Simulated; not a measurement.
# Amorphous 50ZnO–25In₂O₃–25Ga₂O₃ (mol %): distribution of bond angles

Amorphous 50ZnO–25In₂O₃–25Ga₂O₃ (mol %) at 5.16 g/cm³. 84 atoms were held at 2600 K for 0.7 ps with the machine-learned potential MACE-MP-0b2 and cooled to 300 K within 2.7 ps, which gives the atoms little time to settle. After that cell and atoms were relaxed with PBE, which took the density from 5.07 to 5.16 g/cm³.

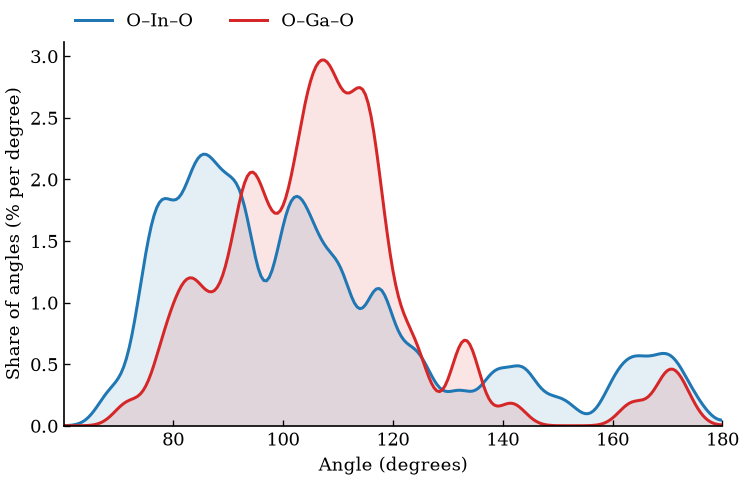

The O–In–O angles average 105.9° with a standard deviation of 26.9°; 5 of the 12 In atoms have five neighbours, 4 four and 3 six, counted to 2.8 Å. The O–Ga–O angles average 107.5° with a standard deviation of 19.3°; 9 of the 12 Ga atoms have four neighbours, 2 five and 1 six, counted to 2.6 Å. The curves are smoothed by 2.5°.

Values given without a source come from calculations.

Run time: 4.2 min on 4 threads of Intel Xeon Platinum 8259CL at 2.50GHz (Skylake/Cascade Lake), shared host (cell relaxation, PBE, ZnInGaO4, 84 atoms, k-mesh 1×1×1, cutoff 420 eV).
